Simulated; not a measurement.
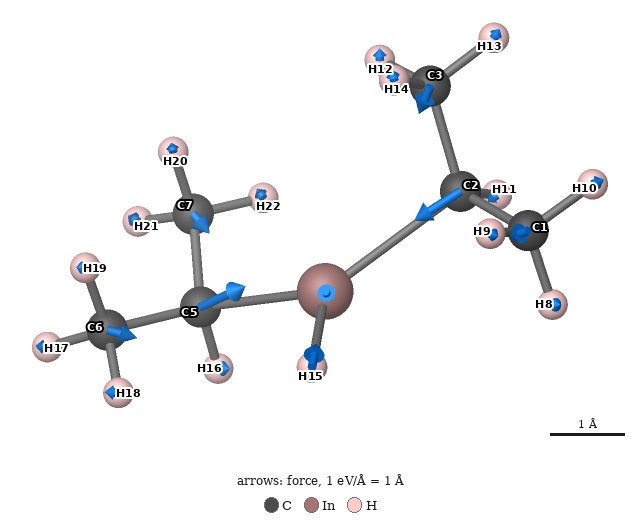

Starting geometry of C$_{6}$H$_{15}$In with the computed forces as blue arrows. The picture is a ball-and-stick view, seen from a free direction.

The start comes from GFN2-xTB.

All numbers below come from RKS PBE0-D4/def2-TZVP.

Input
```yaml
crystal:
  periodic: [false, false, false]
  atoms:
    - {symbol: C, position_ang: [0.370760, -2.800500, -1.610590]}
    - {symbol: C, position_ang: [0.956890, -1.553240, -0.970240]}
    - {symbol: C, position_ang: [1.767300, -1.881090, 0.276360]}
    - {symbol: In, position_ang: [-0.816260, -0.187220, -0.428420]}
    - {symbol: C, position_ang: [-0.888300, 2.034590, 0.186240]}
    - {symbol: C, position_ang: [-2.015880, 2.200260, 1.192480]}
    - {symbol: C, position_ang: [0.464620, 2.455240, 0.737940]}
    - {symbol: H, position_ang: [-0.153710, -2.546340, -2.535010]}
    - {symbol: H, position_ang: [-0.345560, -3.274430, -0.934850]}
    - {symbol: H, position_ang: [1.151490, -3.528820, -1.844670]}
    - {symbol: H, position_ang: [1.602000, -1.034260, -1.687860]}
    - {symbol: H, position_ang: [2.153320, -0.969080, 0.738040]}
    - {symbol: H, position_ang: [2.617340, -2.522480, 0.028330]}
    - {symbol: H, position_ang: [1.151210, -2.405380, 1.009510]}
    - {symbol: H, position_ang: [-2.420540, -1.021700, -0.423210]}
    - {symbol: H, position_ang: [-1.112980, 2.630790, -0.705370]}
    - {symbol: H, position_ang: [-2.180260, 3.254370, 1.430380]}
    - {symbol: H, position_ang: [-2.946130, 1.790900, 0.789110]}
    - {symbol: H, position_ang: [-1.785760, 1.672370, 2.120180]}
    - {symbol: H, position_ang: [0.699010, 1.902610, 1.649900]}
    - {symbol: H, position_ang: [0.477870, 3.521940, 0.975260]}
    - {symbol: H, position_ang: [1.253570, 2.261470, 0.006480]}
basis:
  gaussian: {orbitals: def2-TZVP}
hamiltonian: {xc: pbe0, dispersion: d4}
relax: {f_tol: 0.005, max_steps: 150}
```

Launched with:
```bash
dft run in.yaml --threads 4 --pin off --events-out ev --progress --plain --max-ram 66560MiB --backend cuda --devices 0, --max-vram 37GiB
```

> What follows when this structure is relaxed?

It isn't relaxed: the largest force vector, on C5, is 0.91 eV/Å. The final displacements have little in common with the starting forces (cosine between the two patterns 0.19). The largest moves after the best rigid fit, 0.40 Å, are those of H10 and H12. By element the largest moves are H 0.40 Å, C 0.28 Å, In 0.22 Å. Some distances before and after: In4–C5 2.306 → 2.188 Å, C2–In4 2.303 → 2.188 Å, In4–H15 1.808 → 1.745 Å, C1–H10 1.093 → 1.099 Å. Among the angles between lasting bonds that change: C2–In4–C5 131.2° → 120.8°, C1–C2–In4 106.8° → 112.9°, C2–In4–H15 114.2° → 119.6°. The energy falls by 4.94 kcal/mol in 16 accepted moves (17 points after the start). Largest force component: 0.89 eV/Å at the start, 0.0046 eV/Å at the end. The line search rejected the trial step at point 15 of the run, counted from 0. The forces were under the threshold at step 9 (counted from 0), but the run went on from there.

The PBE0-D4/def2-TZVP relaxation behind this (22 atoms in its input) took 47 s (wall time) on one NVIDIA H100 GPU, with 4 threads (processor not recorded). The GPU was shared, and the program was a development build.
